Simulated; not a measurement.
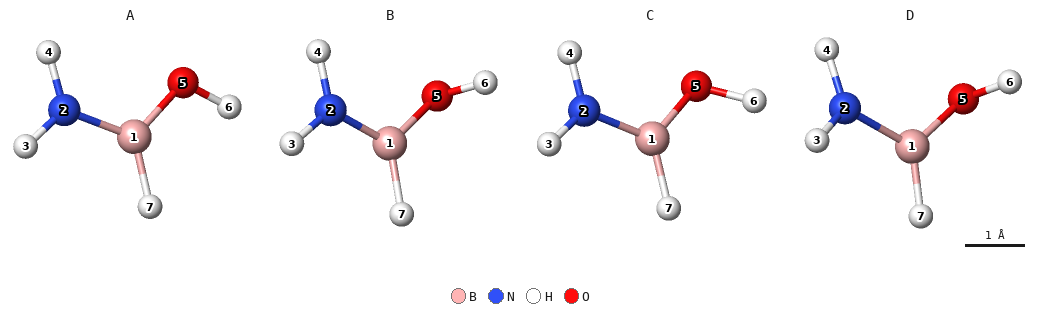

4 geometries from one relaxation of BNH4O, in shuffled order. The picture is a ball-and-stick view, seen at a tilt.

The run prepares the start of a later molecular dynamics calculation, from a guessed geometry.

These are results of RKS r2SCAN-D4/def2-SVP, not measurements. Settings: no spin polarisation; force threshold 0.02 eV/Å; at most 40 steps.

Order the frames from highest to lowest energy.

Answer. D, B, C, A. They are steps 0, 2, 4, 9, at +1.037 eV, +0.443 eV, +0.241 eV relative to the last. Over 9 geometry steps the energy falls by 1.037 eV. Largest force component: 3.4 eV/Å at the start, 0.0039 eV/Å at the end. H6 moves most after the best rigid fit: 0.72 Å. By element the largest moves are H 0.72 Å, O 0.46 Å, B 0.26 Å, N 0.04 Å. Near-neighbour distances that change, for instance: B1–N2 1.550 → 1.403 Å, N2–H3 1.060 → 1.010 Å, O5–H6 1.010 → 0.962 Å, B1–O5 1.410 → 1.372 Å. Bond angles that change, for instance: H3–N2–H4 120.0° → 114.5°, B1–N2–H3 120.0° → 123.0°, B1–O5–H6 109.5° → 112.1°. Among other motions, groups turn about B1–O5 by about 90°. The run took 25 s on 1 thread of Arm Neoverse V1, with other jobs on the host, peak memory 0.13 GiB.
